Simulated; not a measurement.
**Geometry relaxation of RaCl2**

The run: geometry relaxation of RaCl2 (R-3m, 3 atoms in the cell). Method and program: DFT PBE, scalar-relativistic, plane waves, PAW, no spin polarisation.

The structure was built on a prototype by a generator; it need not be a known phase.

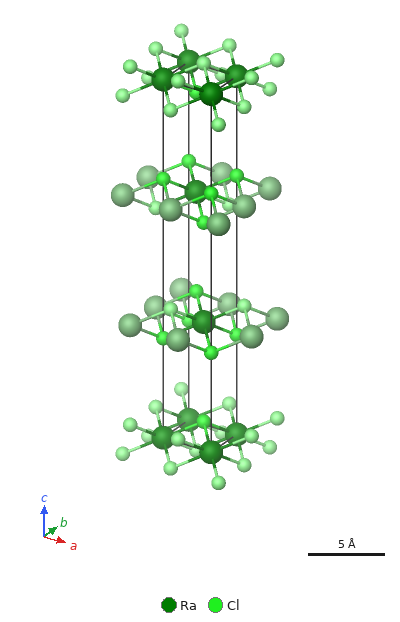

*The structure as given in the input (ball-and-stick view of the cell 3 times as large as that of the calculation, set on its symmetry axes, seen slightly off an axis; neighbours outside the cell are drawn fainter).*

Near neighbours in the crystal (not all of them lie inside the picture): Ra has 6 Cl at 3.18 Å; Cl has 3 Ra at 3.18 Å.

## The input
```yaml
crystal:
  lattice:
    - [2.4881985116, 1.4365620805, 8.2308120322]
    - [-2.4881985116, 1.4365620805, 8.2308120322]
    - [0.0, -2.8731241609, 8.2308120322]
  atoms:
    - { symbol: Ra, position: [0.0, 0.0, 0.0] }
    - { symbol: Cl, position: [0.277821758, 0.277821758, 0.277821758] }
    - { symbol: Cl, position: [0.722178242, 0.722178242, 0.722178242] }
basis:
  ecutwfc: 600
  ecutrho_ratio: 5
kpoints:
  mp_grid: { grid: [6, 6, 6] }
hamiltonian:
  xc: pbe
scf:
  occupations: { method: gaussian, width: 0.05 }
output:
  forces: true
  stress: true
  eigenvalues: true
relax:
  f_tol: 0.01
  max_steps: 40
  cell: { stress_tol: 0.1, fix: [volume] }
```

Launched with:
```bash
dft run input.yaml --threads 2 --pin off --max-ram 3072MiB --backend cpu --events-out ev --progress --plain --runs-dir out
```

## Output
```
basis.fft_grid_basis auto: the FFT boxes are laid along the combinations [[1, 0, -1], [0, 1, -1], [0, 0, 1]] of the cell's own vectors, 4.976, 4.976 and 8.718 Å long. The dense box has 45×45×80 points. Along the cell's own vectors, as sized, it would have 80×80×80, 3.16 times as many. Of the 12 symmetry operations that the crystal satisfies within crystal.symmetry.tolerance (time reversal apart; of a slab, those that keep its plane) the dense box along the cell's own vectors carries 12, and the one as laid loses 8 of those. basis.fft_grid_basis: typed keeps the cell's own vectors: state it where this run's energies or levels are differenced outside the engine with another run's, or held beside a run that keeps those vectors.
Engine: dft, x86_64-unknown-linux-gnu
Pseudopotentials: kind: paw
Pseudopotential: Ra, paw, valence charge 20, recommended cutoff 540 eV (normal), Ra.paw
Pseudopotential: Cl, paw, valence charge 7, recommended cutoff 420 eV (normal), Cl.paw
Functional definition: PBE
  parameter kappa = 0.804
  parameter beta = 0.06672455060314922
  exchange = pbe_x(kappa = kappa, mu = beta*pi^2/3)
  correlation = pbe_c(beta = beta)
Crystal: 3 atoms, lattice volume = 176.524 Å³
Basis set: ecut = 600 eV, 5847 PW (Γ), FFT grids on a1−a3, a2−a3, a3, exchange–correlation on 90×90×160 points (8 copies of the dense FFT grid, shifted against one another)
Bands: 21, of which v1, the nominal top of the filled ones, is band 17 counted from 1 (16 counted from 0)
Symmetry: 12 space group operations
Space group: R-3m (ITA 166), of the structure as read, at distance tolerance 5.6e-5 Å
k-points: 32 of 216
Non-local potential: Ra, projectors of the file, l = 0: 3, l = 1: 3, l = 2: 3, l = 3: 3
Non-local potential: Cl, projectors of the file, l = 0: 2, l = 1: 2, l = 2: 2
PAW form: soft (Blöchl's): semilocal exchange-correlation on the pseudo side does not see the compensation charge
PAW one-centre angular grid: Ra, 590 points (default); XC on 64 Gauss nodes
PAW one-centre angular grid: Cl, 110 points (default); XC on 64 Gauss nodes
Initial density: superposition of atomic densities (chi_scale 0.1, normalization cell, long waves kept (reshape's long-wave potential 0.15 eV rms))
Initial wavefunctions: pseudopotential atomic-orbital guess
Functional: x = pbe(κ = 0.804, μ = 0.2195149727645171), c = pbe(β = 0.06672455060314922)
SCF iter   1: F=—  HF=-17527.530109 eV  |F-HF|=—  |Δ(HF+E_count)|=         —  Δρ=4.24e-2  dr2=8.26e0  ethr=3.10e-3  ⟨swp⟩=12.8  Hψ=5261  notcnv=0
preconditioner: auto → Resta (q_TF=auto, 2.073 Å⁻¹)  ε∞=2.4  [insulator: Δε(μ)=3.937 eV  Ē_g=11.050 eV  σ=0.050 eV  W_gap=1.00  n_scr=28 (ndim 8)  ℏωp=13.1 eV  f_vac=0.348  D(μ)=0.00/eV (n_scr^D=0)  ε∞_Penn≈2.4]
SCF iter   2: F=—  HF=-17524.771016 eV  |F-HF|=—  |Δ(HF+E_count)|=    2.76e0  Δρ=1.25e-2  dr2=8.28e-1  ethr=3.10e-3  ⟨swp⟩=5.0  Hψ=1953  notcnv=0
SCF iter   3: F=—  HF=-17524.452278 eV  |F-HF|=—  |Δ(HF+E_count)|=   3.19e-1  Δρ=5.38e-3  dr2=1.23e-1  ethr=2.44e-3  ⟨swp⟩=5.1  Hψ=1476  notcnv=0  defer=2
SCF iter   4: F=—  HF=-17524.421835 eV  |F-HF|=—  |Δ(HF+E_count)|=   3.04e-2  Δρ=1.46e-3  dr2=5.70e-3  ethr=3.62e-4  ⟨swp⟩=6.0  Hψ=1673  notcnv=0  defer=5
SCF iter   5: F=—  HF=-17524.424398 eV  |F-HF|=—  |Δ(HF+E_count)|=   2.56e-3  Δρ=3.83e-4  dr2=4.83e-4  ethr=1.68e-5  ⟨swp⟩=2.8  Hψ=1167  notcnv=0  defer=1
SCF iter   6: F=—  HF=-17524.424546 eV  |F-HF|=—  |Δ(HF+E_count)|=   1.49e-4  Δρ=7.19e-5  dr2=1.34e-5  ethr=1.42e-6  ⟨swp⟩=3.1  Hψ=1303  notcnv=0  defer=1
SCF iter   7: F=—  HF=-17524.424621 eV  |F-HF|=—  |Δ(HF+E_count)|=   7.49e-5  Δρ=3.03e-5  dr2=1.82e-6  ethr=3.93e-8  ⟨swp⟩=2.4  Hψ=1086  notcnv=0
SCF iter   8: F=—  HF=-17524.424620 eV  |F-HF|=—  |Δ(HF+E_count)|=   1.56e-6  Δρ=6.26e-6  dr2=1.32e-7  ethr=5.36e-9  ⟨swp⟩=2.9  Hψ=1192  notcnv=0
SCF iter   9: F=-17524.424620 eV  HF=-17524.424620 eV  |F-HF|=4.15e-9  |Δ(HF+E_count)|=   2.04e-7  Δρ=1.97e-6  dr2=7.66e-9  ethr=2.94e-10  ⟨swp⟩=11.0  Hψ=4737  notcnv=0
SCF 1 converged in 9 iterations: F = -17524.424620 eV  dr2 = 7.66e-9
  greatest PAW one-centre occupation: 0.994 electrons in one spin orbital (limit 2), on the Ra atom at site 0 (counted from 0), in its partial waves of l = 2
relax step   1: F+E_penalty+E_count = -17524.42461962 eV  Δ(F+E_penalty+E_count) = +0.000e0 eV  max|allowed force component| = 4.309e-3 eV/Å  Δτ_max = 0.0000 Å  P = -0.049 GPa  Ω = 176.524 Å³  fix = [volume]  reactions: volume -0.049 GPa  (9 SCF iters, dr2 threshold 1.00e-7 eV, accepted)
Initial density: handed on by an earlier stage of this run
Initial wavefunctions: pseudopotential atomic-orbital guess (no wavefunctions were taken with the density)
iter 1 solved again at ethr=2.18e-6 eV; its pass at ethr=3.10e-3 eV (dr2=7.41e-4 eV) is discarded
SCF iter   1: F=—  HF=-17524.424538 eV  |F-HF|=—  |Δ(HF+E_count)|=         —  Δρ=2.04e-6  dr2=7.09e-9  ethr=2.18e-6  ⟨swp⟩=3.9  Hψ=6453  notcnv=0
eigensolver tolerance schedule: the retry pair's looser diagonalisation over-reported the residual by 104577.81 of it (diagonalisation noise at an unbounded share of the residual, at the tolerance the schedule requests for it); recorded, not acted on — ethr = c·dr2/N_el stays at c = 1.0e-1
preconditioner: auto → Resta (q_TF=auto, 2.073 Å⁻¹)  ε∞=2.3  [insulator: Δε(μ)=5.056 eV  Ē_g=11.672 eV  σ=0.050 eV  W_gap=1.00  n_scr=28 (ndim 8)  ℏωp=13.1 eV  f_vac=0.429  D(μ)=0.00/eV (n_scr^D=0)  ε∞_Penn≈2.3  vacuum switching on, ρ_ref=9.9e-3 e/Å³]
SCF iter   2: F=—  HF=-17524.424620 eV  |F-HF|=—  |Δ(HF+E_count)|=   8.19e-5  Δρ=9.20e-7  dr2=2.14e-9  ethr=2.08e-11  ⟨swp⟩=4.0  Hψ=2074  notcnv=0
SCF iter   3: F=—  HF=-17524.424620 eV  |F-HF|=—  |Δ(HF+E_count)|=  2.18e-10  Δρ=2.75e-7  dr2=1.75e-10  ethr=6.28e-12  ⟨swp⟩=2.8  Hψ=1030  notcnv=0
SCF iter   4: F=-17524.424620 eV  HF=-17524.424620 eV  |F-HF|=4.37e-11  |Δ(HF+E_count)|=  1.49e-10  Δρ=1.21e-7  dr2=3.73e-11  ethr=1.00e-12  ⟨swp⟩=6.6  Hψ=3007  notcnv=0
SCF 2 converged in 4 iterations: F = -17524.424620 eV  dr2 = 3.73e-11
relax step   2: F+E_penalty+E_count = -17524.42461962 eV  Δ(F+E_penalty+E_count) = -3.140e-9 eV  max|allowed force component| = 4.307e-3 eV/Å  Δτ_max = 0.0000 Å  P = -0.049 GPa  Ω = 176.524 Å³  fix = [volume]  reactions: volume -0.049 GPa  stress off target by 1.48e-2 GPa on what of the cell is left free  SCF on the basis re-selected at this cell (its energy is not comparable with the rows above)  (4 SCF iters)
```

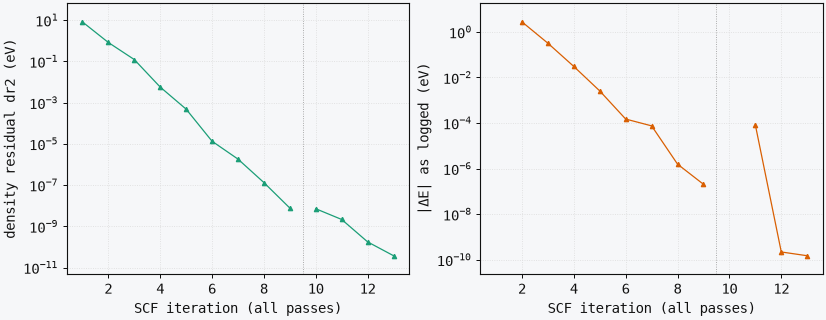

*Convergence of the self-consistent field: density residual dr2 and size of the energy change against the SCF iteration. The dotted lines part the SCF passes of the relaxation: geometry steps, rejected trials and re-solves on a re-selected basis.*

The passes take 9 and 4 iterations.

```
basis re-selected at this cell: Δ(F+E_penalty+E_count) = -3.140e-9 eV, ΔP = +0.000 GPa vs the last step (what re-selecting the basis moved, of the pressure what is left beyond the Pulay correction that the steps carried, after the strain that the cell walked since its last selection, with what the two solves' SCF thresholds leave and, on support functions, any second-order correction that the steps lacked; it is no measure of the basis error at this ecutwfc). This SCF's stress stands 1.48e-2 GPa from its target on what of the cell is left free (relax.cell.stress_tol is 1.00e-1 GPa) and its largest allowed force component is 4.31e-3 eV/Å (relax.f_tol is 1.00e-2 eV/Å): within both
SCF converged after 4 iterations
Free energy (F): -17524.424620 eV
Harris-Foulkes:  -17524.424620 eV  (|F-HF|=4.37e-11)
Internal energy: -17524.424620 eV  (E = F + TS)
E sigma→0 (E₀):  -17524.424620 eV
Fermi energy:    1.578242 eV
--- Per-component energies (eV) ---
  E_band       = -798.085644
  E_kinetic    = 647.461418
  E_local      = -5786.080996  (includes V_loc(G=0)·N_el)
  E_nonlocal   = 542.056012
  E_hartree    = 2327.024557
  E_xc         = -813.541190
  E_vxc        = -439.868532  (∫ρ·V_xc dr)
  E_paw        = -12746.966246  (= ΣΔE_a)
  E_vpaw       = -415.702892  (= ΣTr[D̂ρ^β])
  E_aug_tail   = 0.000239  (compensation charges beyond the density's cutoff)
  E_ewald      = -1694.378413
  E_smearing   = -0.000000  (= −TS)
  E_closure    = -0.000000  (closes the sum)
  Σ components = -17524.424620   (vs F -17524.424620, Δ=0.00e0)
--- Forces (eV/Å), atoms counted from 1 ---
  atom   1  Ra    -0.00000000     0.00000000    -0.00000000
  atom   2  Cl     0.00000000    -0.00000000    -0.00430717
  atom   3  Cl    -0.00000000     0.00000000     0.00430717
  max |Σ_I F_I| component: 1.31e-30 eV/Å
--- Stress (GPa, compression-positive) ---
       -0.056579       0.000000      -0.000000
        0.000000      -0.056579       0.000000
       -0.000000       0.000000      -0.034369
  P = ⅓ Tr σ = -0.0492 GPa (-0.492 kbar)
--- Band table (eV; the first three rows and the last of 32) ---
  k-point 0: bands = ["-61.7279", "-61.7177", "-61.7177", "-61.6919", "-61.6919", "-27.6945", "-13.1219", "-13.1068", "-9.3979", "-9.3979", "-9.2854", "-1.9016", "-1.9016", "-1.7709", "-1.0446", "-1.0446", "-1.0251", "4.1057", "5.8571", "5.8571", "6.7757"]
  k-point 1: bands = ["-61.7279", "-61.7177", "-61.7177", "-61.6919", "-61.6919", "-27.6922", "-13.1696", "-13.0917", "-9.4226", "-9.3792", "-9.3063", "-1.8124", "-1.8046", "-1.7599", "-1.1418", "-1.0760", "-0.9906", "4.5151", "5.6146", "6.0879", "6.6375"]
  k-point 2: bands = ["-61.7279", "-61.7177", "-61.7177", "-61.6919", "-61.6919", "-27.6876", "-13.2605", "-13.0610", "-9.5016", "-9.4709", "-9.1884", "-1.9377", "-1.6355", "-1.4940", "-1.1552", "-1.1325", "-0.9753", "5.1582", "5.6157", "6.3310", "6.6939"]
  k-point 31: bands = ["-61.7279", "-61.7177", "-61.7177", "-61.6919", "-61.6919", "-27.6945", "-13.1213", "-13.1075", "-9.3979", "-9.3979", "-9.2853", "-1.9006", "-1.9006", "-1.7418", "-1.0699", "-1.0460", "-1.0460", "4.6107", "5.5309", "5.8639", "5.8639"]
--- Relaxed structure (1 steps of the walk, 1 accepted, 1 SCFs on fresh bases) ---
  F+E_penalty+E_count = -17524.42461962 eV   max|allowed force component| = 4.307e-3 eV/Å   (the final SCF, on the basis selected at the relaxed cell)
  cell:  # Å, volume = 176.5238 Å³
    - [2.4881985115975582, 1.4365620804847428, 8.23081203219709]
    - [-2.4881985115975582, 1.4365620804847428, 8.23081203219709]
    - [0.0, -2.873124160919486, 8.230812032205817]
  atoms:
    - { symbol: Ra, position: [0.0, 0.0, 0.0] }
    - { symbol: Cl, position: [0.277821758, 0.277821758, 0.277821758] }
    - { symbol: Cl, position: [0.7221782419999999, 0.7221782419999999, 0.7221782420000001] }
```

## Trajectory as extended XYZ (Å, eV, eV/Å), 2 frames, from step=1 to step=2
```
3
Lattice="2.4882 1.4366 8.2308 -2.4882 1.4366 8.2308 0.0000 -2.8731 8.2308" Properties=species:S:1:pos:R:3:forces:R:3 step=1 energy=-17524.42462 pressure_GPa=-0.05
Ra    0.0000    0.0000    0.0000    0.0000   0.0000   0.0000
Cl    0.0000    0.0000    6.8601    0.0000   0.0000  -0.0043
Cl    0.0000    0.0000   17.8323    0.0000   0.0000   0.0043
3
Lattice="2.4882 1.4366 8.2308 -2.4882 1.4366 8.2308 0.0000 -2.8731 8.2308" Properties=species:S:1:pos:R:3:forces:R:3 step=2 energy=-17524.42462 pressure_GPa=-0.05
Ra    0.0000    0.0000    0.0000    0.0000   0.0000   0.0000
Cl    0.0000    0.0000    6.8601    0.0000   0.0000  -0.0043
Cl    0.0000    0.0000   17.8323    0.0000   0.0000   0.0043
```

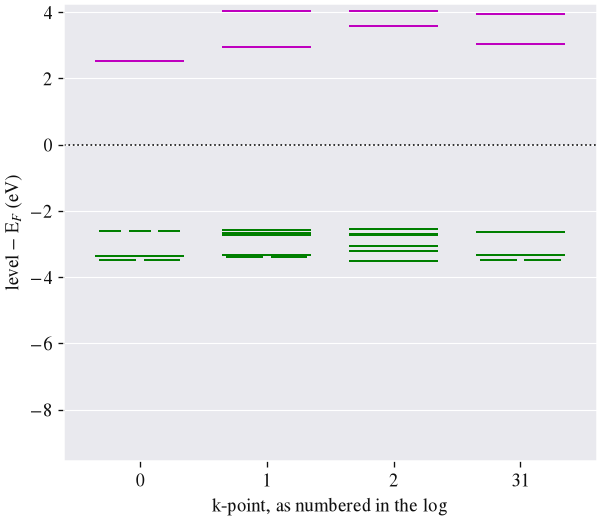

*Kohn–Sham levels near the Fermi level (dotted) at the few k-points that the log prints; levels within 0.02 eV of each other stand side by side.*

Among these points the highest filled and lowest empty levels are 5.08 eV apart; the gap on the full mesh, 5.06 eV, has an edge at a point that isn't printed.

## Key numbers

```json
{"quantity": "outcome", "value": "converged"}
{"quantity": "space group (tolerance 0.01 Å)", "value": "R-3m (166)"}
{"quantity": "electrons treated", "value": "34"}
{"quantity": "free energy", "value": "−17524.4246 eV"}
{"quantity": "Fermi energy", "value": "1.578 eV"}
{"quantity": "gap on the k-point mesh", "value": "5.06 eV"}
{"quantity": "pressure", "value": "−0.05 GPa"}
{"quantity": "final volume", "value": "176.52 Å³"}
{"quantity": "largest force (length of the vector) at the end", "value": "0.004 eV/Å"}
{"quantity": "final cell", "value": "a = 8.718 Å, b = 8.718 Å, c = 8.718 Å, α = 33.17°, β = 33.17°, γ = 33.17°"}
{"quantity": "hardware", "value": "2 threads of Intel Xeon (Granite Rapids), 128 GiB of memory available, shared host"}
{"quantity": "wall time", "value": "9.1 s (CPU time 18 s)"}
{"quantity": "peak memory", "value": "0.88 GiB"}
```

Spin–orbit coupling is left out, which matters for Ra.
